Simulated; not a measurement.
**RbSr: one candidate of a structure search**

Aim: relax a trial structure of RbSr and see where it ends.

Program: an electronic-structure code. Level of theory: DFT PBE, scalar-relativistic, plane waves, PAW. These are calculated values, not measurements.

### Step 1. The structure to begin with

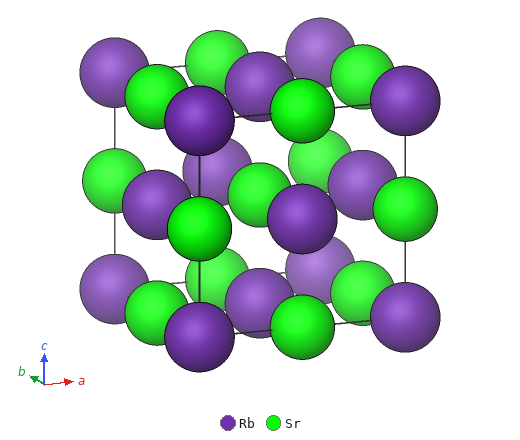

Start, viewed slightly off an axis; rubidium purple, strontium green. Atoms on the faces are drawn again on the opposite ones. The cell drawn here is the conventional one.

Coordinates:

```cif
data_structure
_symmetry_space_group_name_H-M 'P 1'
_symmetry_Int_Tables_number 1
_cell_length_a 4.4995
_cell_length_b 4.4995
_cell_length_c 4.4995
_cell_angle_alpha 60.000
_cell_angle_beta 60.000
_cell_angle_gamma 60.000
_cell_volume 64.41
loop_
_atom_site_label
_atom_site_type_symbol
_atom_site_fract_x
_atom_site_fract_y
_atom_site_fract_z
_atom_site_occupancy
Rb1 Rb 0.00000 0.00000 0.00000 1
Sr1 Sr 0.50000 0.50000 0.50000 1
```

Recipe of the guess: species swapped into a database cell of NdS (Fm-3m, No. 225), with Rb on the Nd sites and Sr on the S sites. The dimensions are guesses.

### Step 2. Probe: one point on a coarse mesh

input.yaml reads:

```yaml
crystal:
  lattice:
    - [0.0, 3.18161976, 3.18161976]
    - [3.18161976, 0.0, 3.18161976]
    - [3.18161976, 3.18161976, 0.0]
  atoms:
    - { symbol: Rb, position: [0.0, 0.0, 0.0] }
    - { symbol: Sr, position: [0.5, 0.5, 0.5] }
basis:
  ecutwfc: 420
kpoints:
  mp_grid: { grid: [6, 6, 6] }
hamiltonian:
  xc: pbe
scf:
  occupations: { method: gaussian, width: 0.1 }
  lower_state_search: "off"
output:
  forces: true
  stress: true
  eigenvalues: true
```

Run with:

```
$ dft run input.yaml --threads 1 --pin off --max-ram 2560MiB --backend cpu --events-out ev --progress --plain --runs-dir out
```

Output, cut to the lines that bear on the results:

```text
Warning: RAYON_NUM_THREADS=1 ignored (pool sized by the plan → 1); use --threads N
[...]
Pseudopotentials: kind: paw
Pseudopotential: Rb, paw, valence charge 9, recommended cutoff 420 eV (normal), Rb.paw
Pseudopotential: Sr, paw, valence charge 10, recommended cutoff 420 eV (normal), Sr.paw
Functional definition: PBE
[...]
Crystal: 2 atoms, lattice volume = 64.413 Å³
Basis set: ecut = 420 eV, 1243 PW (Γ), exchange–correlation on 64×64×64 points (8 copies of the dense FFT grid, shifted against one another)
Bands: 14, of which v1, the nominal top of the filled ones, is band 10 counted from 1 (9 counted from 0)
Symmetry: 48 space group operations
Space group: Fm-3m (ITA 225), of the structure as read, at distance tolerance 4.0e-5 Å
k-points: 16 of 216
[...]
SCF iter   1: F=—  HF=-6808.812380 eV  |F-HF|=—  |Δ(HF+E_count)|=         —  Δρ=3.29e-3  dr2=8.94e-3  ethr=1.77e-3  ⟨swp⟩=9.6  Hψ=1629  notcnv=0
[...]
SCF iter   6: F=-6808.812074 eV  HF=-6808.812074 eV  |F-HF|=6.70e-9  |Δ(HF+E_count)|=   1.23e-7  Δρ=4.56e-6  dr2=1.44e-8  ethr=5.26e-10  ⟨swp⟩=7.2  Hψ=1187  notcnv=0
[...]
SCF converged after 6 iterations
Free energy (F): -6808.812074 eV
[...]
E sigma→0 (E₀):  -6808.799739 eV
Entropy (-TS):   -0.024672 eV (-12.336 meV/atom)
Fermi energy:    9.149605 eV
[...]
--- Forces (eV/Å), atoms counted from 1 ---
  atom   1  Rb    -0.00000000    -0.00000000     0.00000000
  atom   2  Sr    -0.00000000     0.00000000    -0.00000000
[...]
--- Stress (GPa, compression-positive) ---
       12.254239      -0.000000       0.000000
       -0.000000      12.254239      -0.000000
       -0.000000       0.000000      12.254239
  P = ⅓ Tr σ = 12.2542 GPa (122.542 kbar)
--- Band table (eV; the first three rows and the last of 16) ---
  k-point 0: bands = ["-27.2263", "-19.3535", "-9.2966", "-9.2966", "-9.2966", "-3.4122", "-3.4122", "-3.4122", "6.0953", "9.5886", "9.5886", "9.5886", "10.2480", "10.2480"]
[...]
```

Wall time 1.1 s (1 thread of Arm Neoverse V1, shared host); peak memory 0.28 GiB.

The probe gives pressure 12.3 GPa, largest force 0.00 eV/Å, gap on this mesh none (metal). A cheap, loose relaxation comes first.

### Step 3. A loose first relaxation

Changes to input.yaml since step 2:

```diff
@@ -21 +21,6 @@
   eigenvalues: true
+relax:
+  adjacent_minimum: "off"
+  f_tol: 0.04
+  max_steps: 70
+  cell: { stress_tol: 0.4 }
```

Run with:

```
$ dft run input.yaml --threads 1 --pin off --max-ram 2560MiB --backend cpu --events-out ev --progress --plain --runs-dir out
```

Output:

```text
Warning: RAYON_NUM_THREADS=1 ignored (pool sized by the plan → 1); use --threads N
Engine: dft, aarch64-unknown-linux-gnu
[... 4 set-up lines as earlier in the session ...]
  parameter kappa = 0.804
  parameter beta = 0.06672455060314922
  exchange = pbe_x(kappa = kappa, mu = beta*pi^2/3)
  correlation = pbe_c(beta = beta)
Crystal: 2 atoms, lattice volume = 64.413 Å³
Basis set: ecut = 420 eV, 1243 PW (Γ), exchange–correlation on 64×64×64 points (8 copies of the dense FFT grid, shifted against one another)
Bands: 14, of which v1, the nominal top of the filled ones, is band 10 counted from 1 (9 counted from 0)
[... 2 set-up lines as earlier in the session ...]
k-points: 16 of 216
Non-local potential: Rb, projectors of the file, l = 0: 3, l = 1: 2, l = 2: 2
Non-local potential: Sr, projectors of the file, l = 0: 3, l = 1: 2, l = 2: 2
PAW form: soft (Blöchl's): semilocal exchange-correlation on the pseudo side does not see the compensation charge
PAW one-centre angular grid: Rb, 110 points (default); XC on 64 Gauss nodes
PAW one-centre angular grid: Sr, 110 points (default); XC on 64 Gauss nodes
Initial density: superposition of atomic densities (neutral atoms: chi_scale 0, normalization atom), corrected by the library's trained network
Initial wavefunctions: pseudopotential atomic-orbital guess
Functional: x = pbe(κ = 0.804, μ = 0.2195149727645171), c = pbe(β = 0.06672455060314922)
SCF iter   1: F=—  HF=-6808.812380 eV  |F-HF|=—  |Δ(HF+E_count)|=         —  Δρ=3.29e-3  dr2=8.94e-3  ethr=1.77e-3  ⟨swp⟩=9.6  Hψ=1629  notcnv=0
preconditioner: auto → Kerker (q_TF=auto, 2.226 Å⁻¹)  [metal: Δε(μ)=0.022 eV  Ē_g=10.863 eV  σ=0.100 eV  W_gap=0.12  n_scr=14 (ndim 8)  ℏωp=13.9 eV  f_vac=0.000  D(μ)=4.99/eV (n_scr^D=58)]
SCF iter   2: F=—  HF=-6808.812513 eV  |F-HF|=—  |Δ(HF+E_count)|=   1.33e-4  Δρ=2.18e-3  dr2=4.21e-3  ethr=4.70e-5  ⟨swp⟩=1.9  Hψ=401  notcnv=0
SCF iter   3: F=—  HF=-6808.812044 eV  |F-HF|=—  |Δ(HF+E_count)|=   4.68e-4  Δρ=3.80e-4  dr2=6.80e-5  ethr=2.21e-5  ⟨swp⟩=2.1  Hψ=301  notcnv=0
SCF iter   4: F=—  HF=-6808.812074 eV  |F-HF|=—  |Δ(HF+E_count)|=   3.00e-5  Δρ=8.63e-5  dr2=7.37e-6  ethr=3.58e-7  ⟨swp⟩=2.0  Hψ=347  notcnv=0
SCF iter   5: F=—  HF=-6808.812074 eV  |F-HF|=—  |Δ(HF+E_count)|=   2.22e-8  Δρ=1.86e-5  dr2=2.12e-7  ethr=3.88e-8  ⟨swp⟩=2.8  Hψ=296  notcnv=0
SCF iter   6: F=-6808.812074 eV  HF=-6808.812074 eV  |F-HF|=6.70e-9  |Δ(HF+E_count)|=   1.23e-7  Δρ=4.56e-6  dr2=1.44e-8  ethr=5.26e-10  ⟨swp⟩=7.2  Hψ=1187  notcnv=0
SCF 1 converged in 6 iterations: F = -6808.812074 eV  dr2 = 1.44e-8
relax step   1: F+E_penalty+E_count = -6808.81207445 eV  Δ(F+E_penalty+E_count) = +0.000e0 eV  max|allowed force component| = 1.265e-29 eV/Å  Δτ_max = 0.0000 Å  P = +12.254 GPa  Ω = 64.413 Å³  (6 SCF iters, dr2 threshold 1.00e-7 eV, accepted)
Crystal: 2 atoms, lattice volume = 74.300 Å³
Basis set: ecut = 420 eV, 1459 PW (Γ), exchange–correlation on 64×64×64 points (8 copies of the dense FFT grid, shifted against one another)
Initial density: handed on by an earlier stage of this run
Initial wavefunctions: those handed on with the density
iter 1 solved again at ethr=1.85e-4 eV; its pass at ethr=3.10e-3 eV (dr2=3.51e-2 eV) is discarded
SCF iter   1: F=—  HF=-6809.463576 eV  |F-HF|=—  |Δ(HF+E_count)|=         —  Δρ=4.95e-3  dr2=3.61e-2  ethr=1.85e-4  ⟨swp⟩=1.0  Hψ=1608  notcnv=0
preconditioner: auto → none  [insulator: Δε(μ)=0.136 eV  Ē_g=2.661 eV  σ=0.100 eV  W_gap=0.51  n_scr=14 (ndim 8)  ℏωp=7.5 eV  f_vac=0.000  D(μ)=3.64/eV (n_scr^D=26)  ε∞_Penn≈8.9]
SCF iter   2: F=—  HF=-6809.449379 eV  |F-HF|=—  |Δ(HF+E_count)|=   1.42e-2  Δρ=1.64e-3  dr2=2.74e-3  ethr=1.85e-4  ⟨swp⟩=2.2  Hψ=311  notcnv=0
SCF iter   3: F=—  HF=-6809.449051 eV  |F-HF|=—  |Δ(HF+E_count)|=   3.29e-4  Δρ=5.36e-4  dr2=2.46e-4  ethr=1.44e-5  ⟨swp⟩=2.4  Hψ=342  notcnv=0
SCF iter   4: F=—  HF=-6809.449088 eV  |F-HF|=—  |Δ(HF+E_count)|=   3.69e-5  Δρ=7.98e-5  dr2=5.01e-6  ethr=1.30e-6  ⟨swp⟩=2.4  Hψ=362  notcnv=0
SCF iter   5: F=—  HF=-6809.449088 eV  |F-HF|=—  |Δ(HF+E_count)|=   6.47e-8  Δρ=2.06e-5  dr2=1.61e-7  ethr=1.05e-9  ⟨swp⟩=6.0  Hψ=1394  notcnv=0
SCF iter   6: F=-6809.449088 eV  HF=-6809.449088 eV  |F-HF|=1.45e-9  |Δ(HF+E_count)|=   1.50e-7  Δρ=1.72e-6  dr2=1.17e-9  ethr=8.47e-10  ⟨swp⟩=2.6  Hψ=865  notcnv=0
SCF 2 converged in 6 iterations: F = -6809.449088 eV  dr2 = 1.17e-9
relax step   2: F+E_penalty+E_count = -6809.44908796 eV  Δ(F+E_penalty+E_count) = -6.370e-1 eV  max|allowed force component| = 5.391e-30 eV/Å  Δτ_max = 0.0000 Å  P = +8.344 GPa  Ω = 74.300 Å³  energy of the carried Pulay correction = -1.932e-4 eV  (6 SCF iters, dr2 threshold 2.00e-7 eV, accepted)
Crystal: 2 atoms, lattice volume = 85.151 Å³
Basis set: ecut = 420 eV, 1687 PW (Γ), exchange–correlation on 64×64×64 points (8 copies of the dense FFT grid, shifted against one another)
iter 1 solved again at ethr=1.15e-4 eV; its pass at ethr=3.10e-3 eV (dr2=2.18e-2 eV) is discarded
SCF iter   1: F=—  HF=-6809.914513 eV  |F-HF|=—  |Δ(HF+E_count)|=         —  Δρ=3.46e-3  dr2=2.24e-2  ethr=1.15e-4  ⟨swp⟩=1.0  Hψ=1583  notcnv=0
preconditioner: auto → none  [insulator: Δε(μ)=0.111 eV  Ē_g=2.541 eV  σ=0.100 eV  W_gap=0.56  n_scr=14 (ndim 8)  ℏωp=7.0 eV  f_vac=0.000  D(μ)=3.18/eV (n_scr^D=26)  ε∞_Penn≈8.5]
SCF iter   2: F=—  HF=-6809.904920 eV  |F-HF|=—  |Δ(HF+E_count)|=   9.59e-3  Δρ=1.15e-3  dr2=1.62e-3  ethr=1.15e-4  ⟨swp⟩=2.1  Hψ=297  notcnv=0
SCF iter   3: F=—  HF=-6809.904542 eV  |F-HF|=—  |Δ(HF+E_count)|=   3.78e-4  Δρ=3.66e-4  dr2=1.34e-4  ethr=8.53e-6  ⟨swp⟩=2.5  Hψ=321  notcnv=0
SCF iter   4: F=—  HF=-6809.904549 eV  |F-HF|=—  |Δ(HF+E_count)|=   7.05e-6  Δρ=4.17e-5  dr2=1.34e-6  ethr=7.08e-7  ⟨swp⟩=2.4  Hψ=351  notcnv=0
SCF iter   5: F=-6809.904550 eV  HF=-6809.904550 eV  |F-HF|=3.55e-8  |Δ(HF+E_count)|=   5.34e-7  Δρ=1.14e-5  dr2=6.27e-8  ethr=1.05e-9  ⟨swp⟩=7.8  Hψ=1254  notcnv=0
SCF 3 converged in 5 iterations: F = -6809.904550 eV  dr2 = 6.27e-8
relax step   3: F+E_penalty+E_count = -6809.90454965 eV  Δ(F+E_penalty+E_count) = -4.555e-1 eV  max|allowed force component| = 6.590e-30 eV/Å  Δτ_max = 0.0000 Å  P = +5.389 GPa  Ω = 85.151 Å³  energy of the carried Pulay correction = -3.762e-4 eV  (5 SCF iters, dr2 threshold 2.00e-7 eV, accepted)
[... from here on, the SCF cycles and remarks between the steps are left out ...]
relax step   4: F+E_penalty+E_count = -6810.22181022 eV  Δ(F+E_penalty+E_count) = -3.173e-1 eV  max|allowed force component| = 3.057e-29 eV/Å  Δτ_max = 0.0000 Å  P = +3.427 GPa  Ω = 97.009 Å³  energy of the carried Pulay correction = -5.486e-4 eV  (6 SCF iters, dr2 threshold 2.00e-7 eV, accepted)
relax step   5: F+E_penalty+E_count = -6810.43967863 eV  Δ(F+E_penalty+E_count) = -2.179e-1 eV  max|allowed force component| = 8.086e-30 eV/Å  Δτ_max = 0.0000 Å  P = +2.017 GPa  Ω = 109.920 Å³  energy of the carried Pulay correction = -7.105e-4 eV  (6 SCF iters, dr2 threshold 2.00e-7 eV, accepted)
relax step   6: F+E_penalty+E_count = -6810.56550807 eV  Δ(F+E_penalty+E_count) = -1.258e-1 eV  max|allowed force component| = 3.918e-29 eV/Å  Δτ_max = 0.0000 Å  P = +0.953 GPa  Ω = 123.929 Å³  energy of the carried Pulay correction = -8.622e-4 eV  (6 SCF iters, dr2 threshold 2.00e-7 eV, accepted)
relax step   7: F+E_penalty+E_count = -6810.61782562 eV  Δ(F+E_penalty+E_count) = -5.232e-2 eV  max|allowed force component| = 5.522e-30 eV/Å  Δτ_max = 0.0000 Å  P = +0.173 GPa  Ω = 139.081 Å³  energy of the carried Pulay correction = -1.004e-3 eV  (6 SCF iters, dr2 threshold 2.00e-7 eV, accepted)
relax step   8: F+E_penalty+E_count = -6810.65996973 eV  Δ(F+E_penalty+E_count) = -4.214e-2 eV  max|allowed force component| = 6.040e-30 eV/Å  Δτ_max = 0.0000 Å  P = +0.589 GPa  Ω = 139.081 Å³  stress off target by 5.89e-1 GPa  SCF on the basis re-selected at this cell (its energy is not comparable with the rows above)  (6 SCF iters)
relax step   9: F+E_penalty+E_count = -6810.69532994 eV  Δ(F+E_penalty+E_count) = -3.536e-2 eV  max|allowed force component| = 6.436e-29 eV/Å  Δτ_max = 0.0000 Å  P = +0.148 GPa  Ω = 154.867 Å³  energy of the carried Pulay correction = -9.219e-5 eV  (6 SCF iters, dr2 threshold 2.00e-7 eV, accepted)
relax step  10: F+E_penalty+E_count = -6810.69817847 eV  Δ(F+E_penalty+E_count) = -2.849e-3 eV  max|allowed force component| = 9.598e-30 eV/Å  Δτ_max = 0.0000 Å  P = +0.008 GPa  Ω = 160.962 Å³  energy of the carried Pulay correction = -1.435e-4 eV  (6 SCF iters, accepted)
Basis set: ecut = 420 eV, 3143 PW (Γ), exchange–correlation on 90×90×90 points (8 copies of the dense FFT grid, shifted against one another)
iter 1 solved again at ethr=9.62e-8 eV; its pass at ethr=3.10e-3 eV (dr2=1.83e-5 eV) is discarded
SCF iter   1: F=—  HF=-6810.698267 eV  |F-HF|=—  |Δ(HF+E_count)|=         —  Δρ=3.56e-5  dr2=2.73e-7  ethr=9.62e-8  ⟨swp⟩=4.8  Hψ=2620  notcnv=0
SCF iter   2: F=—  HF=-6810.698311 eV  |F-HF|=—  |Δ(HF+E_count)|=   4.44e-5  Δρ=1.84e-5  dr2=6.65e-8  ethr=1.43e-9  ⟨swp⟩=2.3  Hψ=359  notcnv=0
SCF iter   3: F=-6810.698312 eV  HF=-6810.698312 eV  |F-HF|=3.97e-10  |Δ(HF+E_count)|=   2.28e-7  Δρ=1.05e-6  dr2=8.15e-10  ethr=6.74e-12  ⟨swp⟩=5.4  Hψ=1235  notcnv=0
SCF 11 converged in 3 iterations: F = -6810.698312 eV  dr2 = 8.15e-10
relax step  11: F+E_penalty+E_count = -6810.69831163 eV  Δ(F+E_penalty+E_count) = -1.332e-4 eV  max|allowed force component| = 5.177e-30 eV/Å  Δτ_max = 0.0000 Å  P = +0.008 GPa  Ω = 160.962 Å³  stress off target by 7.77e-3 GPa  SCF on the basis re-selected at this cell (its energy is not comparable with the rows above)  (3 SCF iters)
basis re-selected at this cell: Δ(F+E_penalty+E_count) = -1.332e-4 eV, ΔP = -0.000 GPa vs the last step (what re-selecting the basis moved, of the pressure what is left beyond the Pulay correction that the steps carried, after the strain that the cell walked since its last selection, with what the two solves' SCF thresholds leave and, on support functions, any second-order correction that the steps lacked; it is no measure of the basis error at this ecutwfc). The dense FFT grid was sized anew with the basis: this SCF ran on 45×45×45 points, the steps before it on 40×40×40, so part of this shift can come from that change (see relax.cell in the input reference). This SCF's stress stands 7.77e-3 GPa from its target on what of the cell is left free (relax.cell.stress_tol is 4.00e-1 GPa) and its largest allowed force component is 5.18e-30 eV/Å (relax.f_tol is 4.00e-2 eV/Å): within both
SCF converged after 3 iterations
Free energy (F): -6810.698312 eV
Harris-Foulkes:  -6810.698312 eV  (|F-HF|=3.97e-10)
Internal energy: -6810.681871 eV  (E = F + TS)
E sigma→0 (E₀):  -6810.690091 eV
Entropy (-TS):   -0.016440 eV (-8.220 meV/atom)
Fermi energy:    2.653736 eV
--- Per-component energies (eV) ---
  E_band       = -280.316133
  E_kinetic    = 429.643440
  E_local      = -1583.486761  (includes V_loc(G=0)·N_el)
  E_nonlocal   = 377.278667
  E_hartree    = 433.359930
  E_xc         = -299.167789
  E_vxc        = -292.647898  (∫ρ·V_xc dr)
  E_paw        = -5312.823249  (= ΣΔE_a)
  E_vpaw       = -77.822643  (= ΣTr[D̂ρ^β])
  E_aug_tail   = -0.000002  (compensation charges beyond the density's cutoff)
  E_ewald      = -855.486108
  E_smearing   = -0.016440  (= −TS)
  E_closure    = -0.000000  (closes the sum)
  Σ components = -6810.698312   (vs F -6810.698312, Δ=0.00e0)
--- Forces (eV/Å), atoms counted from 1 ---
  atom   1  Rb     0.00000000    -0.00000000    -0.00000000
  atom   2  Sr     0.00000000    -0.00000000    -0.00000000
  max |Σ_I F_I| component: 1.07e-29 eV/Å
--- Stress (GPa, compression-positive) ---
        0.007766       0.000000       0.000000
        0.000000       0.007766       0.000000
        0.000000       0.000000       0.007766
  P = ⅓ Tr σ = 0.0078 GPa (0.078 kbar)
--- Band table (eV; the first three rows and the last of 16) ---
  k-point 0: bands = ["-35.2242", "-25.8936", "-17.1603", "-17.1603", "-17.1603", "-9.9987", "-9.9987", "-9.9987", "-0.0177", "3.5600", "3.5600", "3.5600", "3.8003", "3.8003"]
  k-point 1: bands = ["-35.2242", "-25.8935", "-17.1607", "-17.1603", "-17.1603", "-10.0029", "-9.9997", "-9.9997", "0.1896", "3.3411", "3.6686", "3.6686", "3.8589", "3.8589"]
  k-point 2: bands = ["-35.2242", "-25.8934", "-17.1617", "-17.1605", "-17.1605", "-10.0111", "-10.0016", "-10.0016", "0.7815", "2.7134", "3.8396", "3.8396", "4.1434", "4.1434"]
  k-point 15: bands = ["-35.2241", "-25.8933", "-17.1623", "-17.1616", "-17.1611", "-10.0095", "-10.0058", "-10.0056", "1.9664", "2.6476", "2.7305", "2.9449", "4.2538", "4.6024"]
--- Relaxed structure (9 steps of the walk, 9 accepted, 2 SCFs on fresh bases) ---
  F+E_penalty+E_count = -6810.69831163 eV   max|allowed force component| = 5.177e-30 eV/Å   (the final SCF, on the basis selected at the relaxed cell)
  cell:  # Å, volume = 160.9622 Å³
    - [-2.7069173426152156e-34, 4.317489283008129, 4.317489283008129]
    - [4.317489283008129, -8.916900107427845e-34, 4.317489283008129]
    - [4.317489283008129, 4.317489283008129, 1.105058809634231e-33]
  atoms:
    - { symbol: Rb, position: [2.522208407377859e-36, 1.1349937822551847e-35, 8.827729416770548e-36] }
    - { symbol: Sr, position: [0.5, 0.5, 0.5] }
```

Run time: 16 s. Hardware: 1 thread of Arm Neoverse V1, shared host; peak memory 0.38 GiB.

Relaxation path:

```csv
step,energy from step 1 (eV/cell),largest force component (eV/Å),pressure (GPa),volume (Å³)
1,0.0000,0.0000,12.25,64.41
2,-0.6370,0.0000,8.34,74.30
3,-1.0925,0.0000,5.39,85.15
4,-1.4097,0.0000,3.43,97.01
5,-1.6276,0.0000,2.02,109.92
6,-1.7534,0.0000,0.95,123.93
7,-1.8058,0.0000,0.17,139.08
8,-1.8479,0.0000,0.59,139.08
9,-1.8833,0.0000,0.15,154.87
10,-1.8861,0.0000,0.01,160.96
11,-1.8862,0.0000,0.01,160.96
```

Step 1 is the start. Steps 8, 11 each repeat the geometry before them on a plane-wave basis chosen anew, so the energy can jump there without any move.

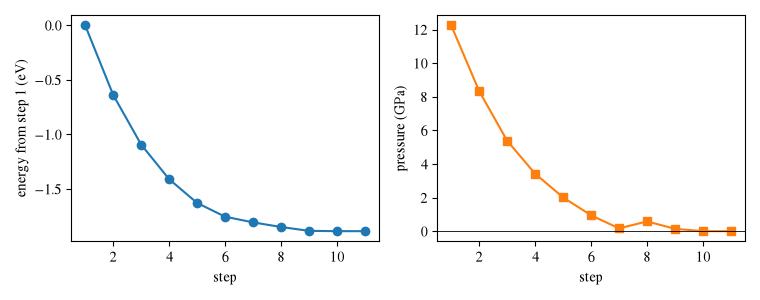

Energy and pressure along the relaxation.

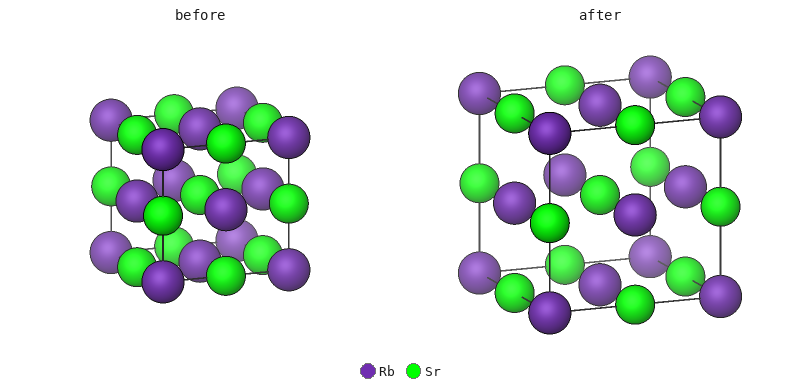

Before and after, at one scale.

Lengths and angles in the start's conventional setting:

|  | before | after | change |
| --- | --- | --- | --- |
| a (Å) | 6.363 | 8.635 | +35.7 % |
| b (Å) | 6.363 | 8.635 | +35.7 % |
| c (Å) | 6.363 | 8.635 | +35.7 % |
| volume (Å³/atom) | 32.21 | 80.48 | +149.9 % |
| shortest distance (Å) | 3.182 | 4.317 | +35.7 % |
| space group (0.01 Å) | Fm-3m | Fm-3m | same |

Forces and stress were held to the start's 48 operations: a distortion of lower symmetry was not tested.

(Part 1 of 2 ends here.)
